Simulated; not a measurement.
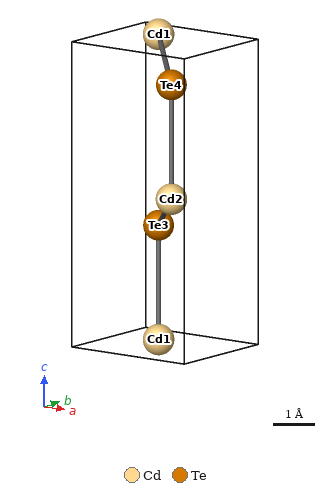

Fig. 1: The input geometry (ball-and-stick view of the cell of the calculation, seen slightly off an axis; atoms are numbered from 1 in the order of the input). An atom can appear more than once, as a periodic image. Near neighbours in the periodic cell (some may lie outside the picture): Cd has 4 Te at 2.84 Å; Te has 4 Cd at 2.84 Å.

**CdTe: single-point calculation**

- system: CdTe (P6₃mc, 4 atoms in the cell)
- method: DFT, r2SCAN, plane waves, PAW

The structure was built on a prototype by a generator. The run did not end well. The geometry comes from this level: r2SCAN (a point of a series of strains). Figures and captions count atoms from 1; the log counts them from 0 in places.

Input file:
```yaml
crystal:
  lattice:
    - [4.6341083886, 0.0, 0.0]
    - [-2.3170541943, 4.0132555884, 0.0]
    - [0.0, 0.0, 7.5963141369]
  atoms:
    - { symbol: Cd, position: [0.3333333333, 0.6666666667, 0.0002655695] }
    - { symbol: Cd, position: [0.6666666667, 0.3333333333, 0.5002655695] }
    - { symbol: Te, position: [0.3333333333, 0.6666666667, 0.3747344305] }
    - { symbol: Te, position: [0.6666666667, 0.3333333333, 0.8747344305] }
kpoints:
  mp_grid: { grid: [6, 6, 4] }
hamiltonian:
  xc: r2scan
scf:
  occupations: { method: fixed }
dielectric: {}
```

Run as:
```bash
dft run input.yaml --threads 2 --pin off --max-ram 29491MiB --backend cpu --events-out ev --progress --plain --runs-dir out
```

The program's output:
```
Engine: dft, x86_64-unknown-linux-gnu
Pseudopotentials: kind: paw
Pseudopotential: Cd, paw, valence charge 20, recommended cutoff 500 eV (meta_gga), Cd.paw
Pseudopotential: Te, paw, valence charge 16, recommended cutoff 500 eV (meta_gga), Te.paw
Functional definition: r2SCAN
  parameter k0 = 0.174
  parameter k1 = 0.065
  parameter a1 = 4.9479
  exchange = r2scan_x(k0 = k0, k1 = k1, a1 = a1)
  correlation = r2scan_c
Crystal: 4 atoms, lattice volume = 141.275 Å³
Basis set: ecut = 500 eV, 3633 PW (Γ), exchange–correlation on 144×144×240 points (64 copies of the dense FFT grid, shifted against one another)
Bands: 44, of which v1, the nominal top of the filled ones, is band 36 counted from 1 (35 counted from 0)
Symmetry: 12 space group operations
k-points: 47 of 144 (irreducible under 2 space group operations, time reversal used)
Non-local potential: Cd, projectors of the file, l = 0: 3, l = 1: 2, l = 2: 2, l = 3: 1
Non-local potential: Te, projectors of the file, l = 0: 2, l = 1: 2, l = 2: 2, l = 3: 2
PAW form: soft (Blöchl's): semilocal exchange-correlation on the pseudo side does not see the compensation charge
PAW frozen core: Cd, regenerated for the run's functional (the file was generated under x = pbe(κ = 0.804, μ = 0.2195149727645171), c = pbe(β = 0.06672455060314922))
PAW frozen core: Te, regenerated for the run's functional (the file was generated under x = pbe(κ = 0.804, μ = 0.2195149727645171), c = pbe(β = 0.06672455060314922))
PAW one-centre angular grid: Cd, 590 points (default); XC on 160 Gauss nodes
PAW one-centre angular grid: Te, 590 points (default); XC on 160 Gauss nodes
Initial density: superposition of atomic densities (neutral atoms: chi_scale 0, normalization atom), corrected by the library's trained network
Initial wavefunctions: pseudopotential atomic-orbital guess
Functional: x = r2scan, c = r2scan; τ floored in thin density (d = 2e-4 eV/Å³)
SCF iter   1: F=—  HF=-30528.252711 eV  |F-HF|=—  |Δ(HF+E_count)|=         —  Δρ=4.44e-3  dr2=1.68e-2  dr2_τ=2.15e-2  ethr=1.77e-3  ⟨swp⟩=5.0  Hψ=6561  notcnv=0  defer=280
preconditioner: auto → Resta (q_TF=auto, 2.438 Å⁻¹)  ε∞=3.5  [insulator: Δε(μ)=1.162 eV  Ē_g=11.920 eV  n_scr=34 (ndim 8)  ℏωp=18.7 eV  f_vac=0.199  ε∞_Penn≈3.5]
SCF iter   2: F=—  HF=-30528.264017 eV  |F-HF|=—  |Δ(HF+E_count)|=   1.13e-2  Δρ=2.41e-3  dr2=3.97e-3  dr2_τ=7.44e-4  ethr=2.34e-5  ⟨swp⟩=3.0  Hψ=3476  notcnv=0  defer=281
SCF iter   3: F=—  HF=-30528.266152 eV  |F-HF|=—  |Δ(HF+E_count)|=   2.13e-3  Δρ=6.12e-4  dr2=5.08e-4  dr2_τ=1.58e-5  ethr=5.51e-6  ⟨swp⟩=2.8  Hψ=3230  notcnv=0  defer=281
SCF iter   4: F=—  HF=-30528.266399 eV  |F-HF|=—  |Δ(HF+E_count)|=   2.47e-4  Δρ=1.30e-4  dr2=4.13e-5  dr2_τ=1.66e-6  ethr=7.05e-7  ⟨swp⟩=2.0  Hψ=2870  notcnv=0  defer=281
SCF iter   5: F=—  HF=-30528.266413 eV  |F-HF|=—  |Δ(HF+E_count)|=   1.41e-5  Δρ=5.47e-5  dr2=5.17e-6  dr2_τ=1.68e-7  ethr=5.74e-8  ⟨swp⟩=2.0  Hψ=3245  notcnv=0  defer=188
SCF iter   6: F=—  HF=-30528.266376 eV  |F-HF|=—  |Δ(HF+E_count)|=   3.75e-5  Δρ=1.07e-5  dr2=2.62e-7  dr2_τ=3.90e-9  ethr=7.19e-9  ⟨swp⟩=2.0  Hψ=2775  notcnv=0  defer=147
SCF iter   7: F=—  HF=-30528.266376 eV  |F-HF|=—  |Δ(HF+E_count)|=   2.62e-7  Δρ=2.92e-6  dr2=1.22e-8  dr2_τ=3.75e-10  ethr=3.63e-10  ⟨swp⟩=3.0  Hψ=3225  notcnv=0  defer=147
SCF iter   8: F=—  HF=-30528.266376 eV  |F-HF|=—  |Δ(HF+E_count)|=   2.26e-9  Δρ=9.95e-7  dr2=1.51e-9  dr2_τ=4.99e-11  ethr=1.69e-11  ⟨swp⟩=2.0  Hψ=3245  notcnv=0  defer=147
SCF iter   9: F=-30528.266376 eV  HF=-30528.266376 eV  |F-HF|=2.91e-11  |Δ(HF+E_count)|=  2.04e-10  Δρ=2.35e-7  dr2=7.54e-11  dr2_τ=2.95e-12  ethr=1.00e-12  ⟨swp⟩=9.6  Hψ=10330  notcnv=0
SCF 1 converged in 9 iterations: F = -30528.266376 eV  dr2 = 7.54e-11
  greatest PAW one-centre occupation: 1.001 electrons in one spin orbital (limit 2), on the Cd atom at site 0 (counted from 0), in its partial waves of l = 1
DFPT response loops at Γ: preconditioner auto → none (the input reference at scf.mixing.eps_inf says where Resta's filter doesn't serve); β = 0.50; Broyden in place of MSR1
── the response to a field inside a basis, on 14×14×8 k-points: an SCF that follows is theirs, and a resumed run solves both again ──
Bands: 37, of which v1, the nominal top of the filled ones, is band 36 counted from 1 (35 counted from 0)
k-points: 224
Initial density: handed on by an earlier stage of this run
Initial wavefunctions: pseudopotential atomic-orbital guess (no wavefunctions were taken with the density)
Eigensolver: Dense (224 Hₖ)
SCF iter   1: F=—  HF=-30528.152647 eV  |F-HF|=—  |Δ(HF+E_count)|=         —  Δρ=2.44e-4  dr2=5.39e-5  dr2_τ=1.18e-5  ethr=1.00e-1
preconditioner: auto → Resta (q_TF=auto, 2.438 Å⁻¹)  ε∞=4.9  [insulator: Δε(μ)=1.330 eV  Ē_g=9.478 eV  n_scr=34 (ndim 8)  ℏωp=18.7 eV  f_vac=0.195  ε∞_Penn≈4.9]
SCF iter   2: F=—  HF=-30528.152673 eV  |F-HF|=—  |Δ(HF+E_count)|=   2.59e-5  Δρ=1.09e-4  dr2=1.30e-5  dr2_τ=1.09e-6  ethr=7.49e-8
SCF iter   3: F=—  HF=-30528.152682 eV  |F-HF|=—  |Δ(HF+E_count)|=   8.40e-6  Δρ=3.18e-5  dr2=2.09e-6  dr2_τ=7.20e-8  ethr=1.81e-8
SCF iter   4: F=—  HF=-30528.152682 eV  |F-HF|=—  |Δ(HF+E_count)|=   6.12e-7  Δρ=7.94e-6  dr2=1.65e-7  dr2_τ=4.03e-9  ethr=2.90e-9
SCF iter   5: F=-30528.152682 eV  HF=-30528.152682 eV  |F-HF|=6.98e-9  |Δ(HF+E_count)|=   5.49e-8  Δρ=2.50e-6  dr2=1.27e-8  dr2_τ=3.28e-10  ethr=2.29e-10
SCF 1 converged in 5 iterations: F = -30528.152682 eV  dr2 = 1.27e-8
  greatest PAW one-centre occupation: 1.001 electrons in one spin orbital (limit 2), on the Cd atom at site 1 (counted from 0), in its partial waves of l = 1
DFPT response loops at Γ: mixed as the last ones told, above
Step cancelled. What follows is not a result of the run: it is the report of the run's own solve, on kpoints, which converged after 9 SCF iterations.
Free energy (F): -30528.266376 eV
Harris-Foulkes:  -30528.266376 eV  (|F-HF|=2.91e-11)
Internal energy: -30528.266376 eV  (E = F + TS)
E sigma→0 (E₀):  -30528.266376 eV
Fermi energy:    6.709540 eV
--- Per-component energies (eV) ---
  E_band       = -1684.820714
  E_kinetic    = 1370.485055
  E_local      = -11026.733423  (includes V_loc(G=0)·N_el)
  E_nonlocal   = -551.291717
  E_hartree    = 5547.937701
  E_xc         = -566.392415
  E_vxc        = -714.468441  (∫ρ·V_xc dr)
  E_paw        = -17586.097801  (= ΣΔE_a)
  E_vpaw       = -1907.118704  (= ΣTr[D̂ρ^β])
  E_aug_tail   = -0.000064  (compensation charges beyond the density's cutoff)
  E_vtau       = 48.431317  (kinetic-family band-sum trace: ∫τ·v_τ [+ j·A + Jᵃ·Aᵃ] dr)
  E_ewald      = -7715.613881
  E_core_change = -0.559830  (= ΣΔE_core)
  E_smearing   = -0.000000  (= −TS)
  E_closure    = 0.000000  (closes the sum)
  Σ components = -30528.266376   (vs F -30528.266376, Δ=0.00e0)
--- Band table (eV; the first three rows and the last of 47) ---
  k-point 0: bands = ["-98.1687", "-98.1687", "-58.3212", "-58.3211", "-58.3211", "-58.3211", "-58.3211", "-58.3211", "-29.9886", "-29.9886", "-29.9863", "-29.9863", "-29.9863", "-29.9863", "-29.9770", "-29.9770", "-29.9767", "-29.9767", "-4.6149", "-4.2422", "-1.7793", "-1.7736", "-1.7736", "-1.7277", "-1.7277", "-1.5456", "-1.5456", "-1.5168", "-1.5168", "-1.1794", "2.4197", "5.9544", "5.9544", "6.6443", "6.7095", "6.7095", "7.9175", "8.7411", "11.7044", "11.7044", "11.9361", "12.8867", "12.8867", "14.3790"]
  k-point 1: bands = ["-98.1687", "-98.1687", "-58.3212", "-58.3211", "-58.3211", "-58.3211", "-58.3211", "-58.3211", "-29.9886", "-29.9886", "-29.9863", "-29.9863", "-29.9863", "-29.9863", "-29.9769", "-29.9769", "-29.9767", "-29.9767", "-4.5581", "-4.2934", "-1.7679", "-1.7679", "-1.7356", "-1.7356", "-1.7351", "-1.5405", "-1.5405", "-1.5201", "-1.5201", "-1.3338", "2.9032", "5.5384", "6.0540", "6.0540", "6.5859", "6.5859", "8.8010", "8.8671", "11.6885", "11.8135", "11.8135", "12.6159", "12.6159", "13.7822"]
  k-point 2: bands = ["-98.1687", "-98.1687", "-58.3212", "-58.3212", "-58.3211", "-58.3211", "-58.3211", "-58.3211", "-29.9886", "-29.9886", "-29.9863", "-29.9863", "-29.9863", "-29.9863", "-29.9768", "-29.9768", "-29.9768", "-29.9768", "-4.4230", "-4.4230", "-1.7528", "-1.7528", "-1.7528", "-1.7528", "-1.5840", "-1.5840", "-1.5295", "-1.5295", "-1.5295", "-1.5295", "4.0750", "4.0750", "6.3081", "6.3081", "6.3081", "6.3081", "9.1265", "9.1265", "12.1450", "12.1450", "12.1450", "12.1450", "12.3389", "12.3389"]
  k-point 46: bands = ["-98.1687", "-98.1687", "-58.3212", "-58.3212", "-58.3211", "-58.3211", "-58.3211", "-58.3211", "-29.9884", "-29.9883", "-29.9865", "-29.9864", "-29.9862", "-29.9861", "-29.9769", "-29.9768", "-29.9767", "-29.9765", "-4.2256", "-4.1453", "-1.7115", "-1.7034", "-1.6599", "-1.6500", "-1.5688", "-1.5551", "-1.5316", "-1.5182", "-1.2102", "-1.0248", "2.5742", "2.9964", "4.4093", "4.8097", "5.2829", "5.6446", "9.8430", "10.4329", "11.3485", "11.7230", "12.3433", "13.5056", "14.2633", "14.5320"]
End of that report.
Error: SIGTERM received: cancelled by the caller after 896 completed visits to k-points in the stopped stage of the field's basis
```

Outcome:

```tsv
quantity	value
outcome	stopped at the time limit
space group (tolerance 0.01 Å)	P6₃mc (186)
hardware	2 threads of AMD EPYC (Zen 3), 1656 GiB of memory available, shared host
wall time	6.2 min (CPU time 12 min)
peak memory	3.8 GiB
```

What went wrong:

The run was cut off by its time limit, so the output is incomplete.
